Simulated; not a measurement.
## GeH₅O₃F: molecular dynamics (part 1 of 3)

The run: molecular dynamics of GeH₅O₃F. Method and program: RKS B3LYP/def2-SVP.

It belongs to a series of runs on one base structure; here: dynamics from the highest image of the converged band. Figures and captions count atoms from 1; the log counts them from 0 in places.

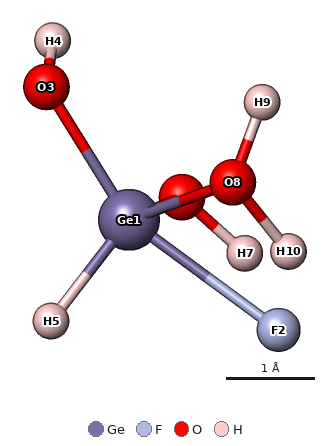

Figure 1. The structure as given in the input (ball-and-stick view, seen at a tilt; atoms are numbered from 1 in the order of the input). Sticks mark near contacts. Bond lengths as drawn: F–Ge 2.12 Å, Ge–H 1.52 Å, Ge–O 1.77 to 1.96 Å and H–O 0.97 to 1.10 Å.

Input file:
```yaml
crystal:
  periodic: [false, false, false]
  atoms:
    - { symbol: Ge, position_ang: [0.176057, 0.210574, -0.18222] }
    - { symbol: F, position_ang: [-0.908409, 0.437743, 1.623026] }
    - { symbol: O, position_ang: [1.629251, 0.034566, -1.206786] }
    - { symbol: H, position_ang: [1.839923, -0.901964, -1.328145] }
    - { symbol: H, position_ang: [-0.764909, 1.186703, -0.871342] }
    - { symbol: O, position_ang: [-0.148039, -1.511172, 0.094383] }
    - { symbol: H, position_ang: [-0.785284, -1.575906, 0.822587] }
    - { symbol: O, position_ang: [1.128831, 1.221239, 1.206043] }
    - { symbol: H, position_ang: [1.992451, 0.858032, 1.453566] }
    - { symbol: H, position_ang: [0.248426, 0.950887, 1.815488] }
basis:
  gaussian: { orbitals: def2-SVP }
hamiltonian:
  xc: b3lyp
md:
  timestep: 0.5
  n_steps: 200
  ensemble: nve
  temperature: 300.0
  initial_velocities: maxwell_boltzmann
  seed: 2356
```

Run on 4 threads of Arm Neoverse V2, 24 GiB of memory available, shared host.

Command:
```bash
dft run input.yaml --threads 4 --pin off --max-ram 5120MiB --backend cpu --events-out ev --progress --plain --runs-dir out
```

What the program printed:
```
Engine: dft, aarch64-unknown-linux-gnu
Functional definition: B3LYP
  parameter a0 = 0.2
  parameter ax = 0.72
  parameter ac = 0.81
  exchange = (1 - a0 - ax)*slater_x + ax*b88_x + a0*exact_x
  correlation = (1 - ac)*vwn_rpa_c + ac*lyp_c
1169 factors; integrals over basis functions are off by at most 3.0e-4 eV
mean field evaluation 1: about -65434.2678 eV, gradient 8.6e1 eV
mean field evaluation 2: about -65412.0700 eV, gradient 1.4e2 eV
mean field evaluation 4: about -65446.3611 eV, gradient 6.8e0 eV
mean field evaluation 8: about -65446.4521 eV, gradient 1.2e-1 eV
mean field -65446.45213716 eV, -2405.1127548420 hartree, gradient 6.5e-5 eV, S^2 0.000000; 0 other end points of the search recorded, 0 dependent functions left out
the calculation of the forces begins
reference -65446.45235476 eV, -2405.1127628389 hartree; 35, 35 occupied and 78, 78 virtual orbitals, 1169 factors
md step     0: t =     0.00 fs  T =   300.0 K  F+E_penalty+E_count = -65446.45213716 eV  E_kin = 0.310224 eV  conserved = -65446.14191316 eV  (25 SCF iters)
these checks for a lower state are left out or cut short: starts, cluster_reference, orbital_swaps, neighbouring_geometries, increment
1169 factors; integrals over basis functions are off by at most 3.1e-4 eV
mean field evaluation 16: about -65446.4213 eV, gradient 1.4e0 eV
mean field -65446.44206745 eV, -2405.1123847872 hartree, gradient 9.6e-6 eV, S^2 0.000000; 0 other end points of the search recorded, 0 dependent functions left out
the calculation of the forces begins
reference -65446.44228576 eV, -2405.1123928096 hartree; 35, 35 occupied and 78, 78 virtual orbitals, 1169 factors
md step     1: t =     0.50 fs  T =   290.6 K  F+E_penalty+E_count = -65446.44206745 eV  E_kin = 0.300485 eV  conserved = -65446.14158215 eV  (30 SCF iters)
[... from here on the SCF iterations and repeated set-up lines of each step are left out, up to the last step ...]
md step     2: t =     1.00 fs  T =   266.2 K  F+E_penalty+E_count = -65446.41619971 eV  E_kin = 0.275233 eV  conserved = -65446.14096656 eV  (30 SCF iters)
md step     3: t =     1.50 fs  T =   235.5 K  F+E_penalty+E_count = -65446.38389563 eV  E_kin = 0.243554 eV  conserved = -65446.14034193 eV  (30 SCF iters)
md step     4: t =     2.00 fs  T =   207.9 K  F+E_penalty+E_count = -65446.35487364 eV  E_kin = 0.214953 eV  conserved = -65446.13992097 eV  (30 SCF iters)
md step     5: t =     2.50 fs  T =   189.5 K  F+E_penalty+E_count = -65446.33576638 eV  E_kin = 0.195951 eV  conserved = -65446.13981574 eV  (31 SCF iters)
md step     6: t =     3.00 fs  T =   182.0 K  F+E_penalty+E_count = -65446.32826194 eV  E_kin = 0.188227 eV  conserved = -65446.14003445 eV  (30 SCF iters)
md step     7: t =     3.50 fs  T =   182.3 K  F+E_penalty+E_count = -65446.32895287 eV  E_kin = 0.188464 eV  conserved = -65446.14048886 eV  (31 SCF iters)
md step     8: t =     4.00 fs  T =   183.5 K  F+E_penalty+E_count = -65446.33078827 eV  E_kin = 0.189784 eV  conserved = -65446.14100411 eV  (30 SCF iters)
md step     9: t =     4.50 fs  T =   178.5 K  F+E_penalty+E_count = -65446.32592765 eV  E_kin = 0.184586 eV  conserved = -65446.14134146 eV  (30 SCF iters)
md step    10: t =     5.00 fs  T =   162.7 K  F+E_penalty+E_count = -65446.30951683 eV  E_kin = 0.168244 eV  conserved = -65446.14127269 eV  (30 SCF iters)
md step    11: t =     5.50 fs  T =   137.7 K  F+E_penalty+E_count = -65446.28311041 eV  E_kin = 0.142382 eV  conserved = -65446.14072890 eV  (30 SCF iters)
md step    12: t =     6.00 fs  T =   111.7 K  F+E_penalty+E_count = -65446.25545275 eV  E_kin = 0.115503 eV  conserved = -65446.13994941 eV  (30 SCF iters)
md step    13: t =     6.50 fs  T =    95.9 K  F+E_penalty+E_count = -65446.23859472 eV  E_kin = 0.099166 eV  conserved = -65446.13942893 eV  (30 SCF iters)
md step    14: t =     7.00 fs  T =    97.5 K  F+E_penalty+E_count = -65446.24043466 eV  E_kin = 0.100873 eV  conserved = -65446.13956190 eV  (30 SCF iters)
md step    15: t =     7.50 fs  T =   114.7 K  F+E_penalty+E_count = -65446.25893435 eV  E_kin = 0.118653 eV  conserved = -65446.14028099 eV  (30 SCF iters)
md step    16: t =     8.00 fs  T =   137.3 K  F+E_penalty+E_count = -65446.28311763 eV  E_kin = 0.142007 eV  conserved = -65446.14111040 eV  (26 SCF iters)
md step    17: t =     8.50 fs  T =   153.3 K  F+E_penalty+E_count = -65446.30011060 eV  E_kin = 0.158540 eV  conserved = -65446.14157020 eV  (30 SCF iters)
md step    18: t =     9.00 fs  T =   155.7 K  F+E_penalty+E_count = -65446.30244801 eV  E_kin = 0.160960 eV  conserved = -65446.14148790 eV  (30 SCF iters)
md step    19: t =     9.50 fs  T =   145.0 K  F+E_penalty+E_count = -65446.29095506 eV  E_kin = 0.149956 eV  conserved = -65446.14099901 eV  (30 SCF iters)
md step    20: t =    10.00 fs  T =   128.2 K  F+E_penalty+E_count = -65446.27290792 eV  E_kin = 0.132531 eV  conserved = -65446.14037725 eV  (30 SCF iters)
md step    21: t =    10.50 fs  T =   114.1 K  F+E_penalty+E_count = -65446.25786537 eV  E_kin = 0.117983 eV  conserved = -65446.13988256 eV  (30 SCF iters)
md step    22: t =    11.00 fs  T =   110.1 K  F+E_penalty+E_count = -65446.25354884 eV  E_kin = 0.113865 eV  conserved = -65446.13968347 eV  (30 SCF iters)
md step    23: t =    11.50 fs  T =   119.2 K  F+E_penalty+E_count = -65446.26308695 eV  E_kin = 0.123249 eV  conserved = -65446.13983785 eV  (30 SCF iters)
md step    24: t =    12.00 fs  T =   139.0 K  F+E_penalty+E_count = -65446.28404313 eV  E_kin = 0.143745 eV  conserved = -65446.14029767 eV  (30 SCF iters)
md step    25: t =    12.50 fs  T =   162.7 K  F+E_penalty+E_count = -65446.30919892 eV  E_kin = 0.168279 eV  conserved = -65446.14091972 eV  (30 SCF iters)
md step    26: t =    13.00 fs  T =   181.3 K  F+E_penalty+E_count = -65446.32891190 eV  E_kin = 0.187433 eV  conserved = -65446.14147861 eV  (30 SCF iters)
md step    27: t =    13.50 fs  T =   186.7 K  F+E_penalty+E_count = -65446.33474464 eV  E_kin = 0.193034 eV  conserved = -65446.14171098 eV  (30 SCF iters)
md step    28: t =    14.00 fs  T =   176.1 K  F+E_penalty+E_count = -65446.32354163 eV  E_kin = 0.182111 eV  conserved = -65446.14143047 eV  (30 SCF iters)
md step    29: t =    14.50 fs  T =   154.1 K  F+E_penalty+E_count = -65446.30008506 eV  E_kin = 0.159381 eV  conserved = -65446.14070389 eV  (30 SCF iters)
md step    30: t =    15.00 fs  T =   131.4 K  F+E_penalty+E_count = -65446.27577056 eV  E_kin = 0.135838 eV  conserved = -65446.13993287 eV  (30 SCF iters)
md step    31: t =    15.50 fs  T =   118.7 K  F+E_penalty+E_count = -65446.26238812 eV  E_kin = 0.122752 eV  conserved = -65446.13963593 eV  (30 SCF iters)
md step    32: t =    16.00 fs  T =   120.3 K  F+E_penalty+E_count = -65446.26443080 eV  E_kin = 0.124416 eV  conserved = -65446.14001439 eV  (31 SCF iters)
md step    33: t =    16.50 fs  T =   130.9 K  F+E_penalty+E_count = -65446.27616088 eV  E_kin = 0.135402 eV  conserved = -65446.14075849 eV  (30 SCF iters)
md step    34: t =    17.00 fs  T =   140.0 K  F+E_penalty+E_count = -65446.28614254 eV  E_kin = 0.144805 eV  conserved = -65446.14133708 eV  (26 SCF iters)
md step    35: t =    17.50 fs  T =   139.0 K  F+E_penalty+E_count = -65446.28517622 eV  E_kin = 0.143754 eV  conserved = -65446.14142193 eV  (30 SCF iters)
md step    36: t =    18.00 fs  T =   126.1 K  F+E_penalty+E_count = -65446.27145945 eV  E_kin = 0.130424 eV  conserved = -65446.14103578 eV  (30 SCF iters)
md step    37: t =    18.50 fs  T =   106.5 K  F+E_penalty+E_count = -65446.25053284 eV  E_kin = 0.110110 eV  conserved = -65446.14042315 eV  (30 SCF iters)
md step    38: t =    19.00 fs  T =    88.8 K  F+E_penalty+E_count = -65446.23168561 eV  E_kin = 0.091823 eV  conserved = -65446.13986225 eV  (30 SCF iters)
md step    39: t =    19.50 fs  T =    81.3 K  F+E_penalty+E_count = -65446.22361563 eV  E_kin = 0.084062 eV  conserved = -65446.13955350 eV  (30 SCF iters)
md step    40: t =    20.00 fs  T =    88.6 K  F+E_penalty+E_count = -65446.23118136 eV  E_kin = 0.091596 eV  conserved = -65446.13958528 eV  (30 SCF iters)
md step    41: t =    20.50 fs  T =   110.2 K  F+E_penalty+E_count = -65446.25389994 eV  E_kin = 0.113957 eV  conserved = -65446.13994327 eV  (30 SCF iters)
md step    42: t =    21.00 fs  T =   140.8 K  F+E_penalty+E_count = -65446.28615185 eV  E_kin = 0.145627 eV  conserved = -65446.14052435 eV  (30 SCF iters)
md step    43: t =    21.50 fs  T =   171.9 K  F+E_penalty+E_count = -65446.31887274 eV  E_kin = 0.177727 eV  conserved = -65446.14114622 eV  (30 SCF iters)
md step    44: t =    22.00 fs  T =   194.3 K  F+E_penalty+E_count = -65446.34252418 eV  E_kin = 0.200958 eV  conserved = -65446.14156667 eV  (30 SCF iters)
md step    45: t =    22.50 fs  T =   202.5 K  F+E_penalty+E_count = -65446.35092374 eV  E_kin = 0.209369 eV  conserved = -65446.14155442 eV  (30 SCF iters)
md step    46: t =    23.00 fs  T =   196.9 K  F+E_penalty+E_count = -65446.34469843 eV  E_kin = 0.203656 eV  conserved = -65446.14104221 eV  (30 SCF iters)
md step    47: t =    23.50 fs  T =   185.4 K  F+E_penalty+E_count = -65446.33203080 eV  E_kin = 0.191752 eV  conserved = -65446.14027875 eV  (30 SCF iters)
md step    48: t =    24.00 fs  T =   178.8 K  F+E_penalty+E_count = -65446.32465864 eV  E_kin = 0.184895 eV  conserved = -65446.13976403 eV  (30 SCF iters)
md step    49: t =    24.50 fs  T =   184.2 K  F+E_penalty+E_count = -65446.33037351 eV  E_kin = 0.190494 eV  conserved = -65446.13987972 eV  (30 SCF iters)
md step    50: t =    25.00 fs  T =   200.1 K  F+E_penalty+E_count = -65446.34745169 eV  E_kin = 0.206916 eV  conserved = -65446.14053574 eV  (30 SCF iters)
md step    51: t =    25.50 fs  T =   217.3 K  F+E_penalty+E_count = -65446.36596931 eV  E_kin = 0.224712 eV  conserved = -65446.14125686 eV  (30 SCF iters)
md step    52: t =    26.00 fs  T =   225.5 K  F+E_penalty+E_count = -65446.37479163 eV  E_kin = 0.233190 eV  conserved = -65446.14160176 eV  (26 SCF iters)
md step    53: t =    26.50 fs  T =   219.4 K  F+E_penalty+E_count = -65446.36828523 eV  E_kin = 0.226838 eV  conserved = -65446.14144759 eV  (30 SCF iters)
md step    54: t =    27.00 fs  T =   200.7 K  F+E_penalty+E_count = -65446.34844957 eV  E_kin = 0.207494 eV  conserved = -65446.14095535 eV  (30 SCF iters)
md step    55: t =    27.50 fs  T =   176.3 K  F+E_penalty+E_count = -65446.32267998 eV  E_kin = 0.182292 eV  conserved = -65446.14038838 eV  (30 SCF iters)
md step    56: t =    28.00 fs  T =   154.5 K  F+E_penalty+E_count = -65446.29974924 eV  E_kin = 0.159780 eV  conserved = -65446.13996953 eV  (30 SCF iters)
md step    57: t =    28.50 fs  T =   141.6 K  F+E_penalty+E_count = -65446.28625219 eV  E_kin = 0.146429 eV  conserved = -65446.13982333 eV  (30 SCF iters)
md step    58: t =    29.00 fs  T =   139.8 K  F+E_penalty+E_count = -65446.28453027 eV  E_kin = 0.144555 eV  conserved = -65446.13997563 eV  (30 SCF iters)
md step    59: t =    29.50 fs  T =   146.8 K  F+E_penalty+E_count = -65446.29219847 eV  E_kin = 0.151829 eV  conserved = -65446.14036991 eV  (30 SCF iters)
md step    60: t =    30.00 fs  T =   156.8 K  F+E_penalty+E_count = -65446.30306623 eV  E_kin = 0.162188 eV  conserved = -65446.14087810 eV  (30 SCF iters)
md step    61: t =    30.50 fs  T =   162.4 K  F+E_penalty+E_count = -65446.30926569 eV  E_kin = 0.167960 eV  conserved = -65446.14130542 eV  (31 SCF iters)
md step    62: t =    31.00 fs  T =   157.6 K  F+E_penalty+E_count = -65446.30441402 eV  E_kin = 0.162992 eV  conserved = -65446.14142168 eV  (30 SCF iters)
md step    63: t =    31.50 fs  T =   141.3 K  F+E_penalty+E_count = -65446.28717439 eV  E_kin = 0.146108 eV  conserved = -65446.14106666 eV  (30 SCF iters)
md step    64: t =    32.00 fs  T =   119.1 K  F+E_penalty+E_count = -65446.26349856 eV  E_kin = 0.123177 eV  conserved = -65446.14032120 eV  (30 SCF iters)
md step    65: t =    32.50 fs  T =   102.0 K  F+E_penalty+E_count = -65446.24508376 eV  E_kin = 0.105498 eV  conserved = -65446.13958578 eV  (30 SCF iters)
md step    66: t =    33.00 fs  T =   100.4 K  F+E_penalty+E_count = -65446.24317498 eV  E_kin = 0.103812 eV  conserved = -65446.13936280 eV  (30 SCF iters)
md step    67: t =    33.50 fs  T =   117.3 K  F+E_penalty+E_count = -65446.26111194 eV  E_kin = 0.121276 eV  conserved = -65446.13983636 eV  (30 SCF iters)
md step    68: t =    34.00 fs  T =   146.0 K  F+E_penalty+E_count = -65446.29167559 eV  E_kin = 0.150987 eV  conserved = -65446.14068824 eV  (30 SCF iters)
md step    69: t =    34.50 fs  T =   174.4 K  F+E_penalty+E_count = -65446.32177127 eV  E_kin = 0.180387 eV  conserved = -65446.14138409 eV  (30 SCF iters)
md step    70: t =    35.00 fs  T =   192.3 K  F+E_penalty+E_count = -65446.34042383 eV  E_kin = 0.198839 eV  conserved = -65446.14158525 eV  (26 SCF iters)
md step    71: t =    35.50 fs  T =   196.1 K  F+E_penalty+E_count = -65446.34408729 eV  E_kin = 0.202791 eV  conserved = -65446.14129678 eV  (30 SCF iters)
md step    72: t =    36.00 fs  T =   189.6 K  F+E_penalty+E_count = -65446.33684060 eV  E_kin = 0.196091 eV  conserved = -65446.14074958 eV  (30 SCF iters)
md step    73: t =    36.50 fs  T =   180.6 K  F+E_penalty+E_count = -65446.32698591 eV  E_kin = 0.186765 eV  conserved = -65446.14022105 eV  (30 SCF iters)
md step    74: t =    37.00 fs  T =   176.8 K  F+E_penalty+E_count = -65446.32272908 eV  E_kin = 0.182810 eV  conserved = -65446.13991956 eV  (30 SCF iters)
md step    75: t =    37.50 fs  T =   182.7 K  F+E_penalty+E_count = -65446.32882099 eV  E_kin = 0.188878 eV  conserved = -65446.13994302 eV  (30 SCF iters)
md step    76: t =    38.00 fs  T =   197.9 K  F+E_penalty+E_count = -65446.34491838 eV  E_kin = 0.204637 eV  conserved = -65446.14028133 eV  (30 SCF iters)
md step    77: t =    38.50 fs  T =   217.5 K  F+E_penalty+E_count = -65446.36571247 eV  E_kin = 0.224881 eV  conserved = -65446.14083103 eV  (30 SCF iters)
md step    78: t =    39.00 fs  T =   233.3 K  F+E_penalty+E_count = -65446.38262782 eV  E_kin = 0.241224 eV  conserved = -65446.14140423 eV  (30 SCF iters)
md step    79: t =    39.50 fs  T =   237.1 K  F+E_penalty+E_count = -65446.38688586 eV  E_kin = 0.245137 eV  conserved = -65446.14174907 eV  (30 SCF iters)
md step    80: t =    40.00 fs  T =   224.2 K  F+E_penalty+E_count = -65446.37349206 eV  E_kin = 0.231867 eV  conserved = -65446.14162489 eV  (30 SCF iters)
md step    81: t =    40.50 fs  T =   197.1 K  F+E_penalty+E_count = -65446.34483049 eV  E_kin = 0.203863 eV  conserved = -65446.14096741 eV  (30 SCF iters)
md step    82: t =    41.00 fs  T =   165.6 K  F+E_penalty+E_count = -65446.31134784 eV  E_kin = 0.171294 eV  conserved = -65446.14005390 eV  (30 SCF iters)
md step    83: t =    41.50 fs  T =   142.8 K  F+E_penalty+E_count = -65446.28710238 eV  E_kin = 0.147669 eV  conserved = -65446.13943294 eV  (30 SCF iters)
md step    84: t =    42.00 fs  T =   137.3 K  F+E_penalty+E_count = -65446.28152569 eV  E_kin = 0.142004 eV  conserved = -65446.13952197 eV  (30 SCF iters)
md step    85: t =    42.50 fs  T =   148.0 K  F+E_penalty+E_count = -65446.29330164 eV  E_kin = 0.153074 eV  conserved = -65446.14022746 eV  (30 SCF iters)
md step    86: t =    43.00 fs  T =   165.1 K  F+E_penalty+E_count = -65446.31171367 eV  E_kin = 0.170676 eV  conserved = -65446.14103750 eV  (30 SCF iters)
md step    87: t =    43.50 fs  T =   176.7 K  F+E_penalty+E_count = -65446.32418303 eV  E_kin = 0.182715 eV  conserved = -65446.14146754 eV  (31 SCF iters)
md step    88: t =    44.00 fs  T =   176.3 K  F+E_penalty+E_count = -65446.32365907 eV  E_kin = 0.182293 eV  conserved = -65446.14136564 eV  (27 SCF iters)
md step    89: t =    44.50 fs  T =   164.7 K  F+E_penalty+E_count = -65446.31122255 eV  E_kin = 0.170336 eV  conserved = -65446.14088641 eV  (30 SCF iters)
```

Timing: the B3LYP/def2-SVP dynamics run behind this (10 atoms in its input) took 5.3 min on 4 threads of Arm Neoverse V2. The machine was shared, and the program was a development build.
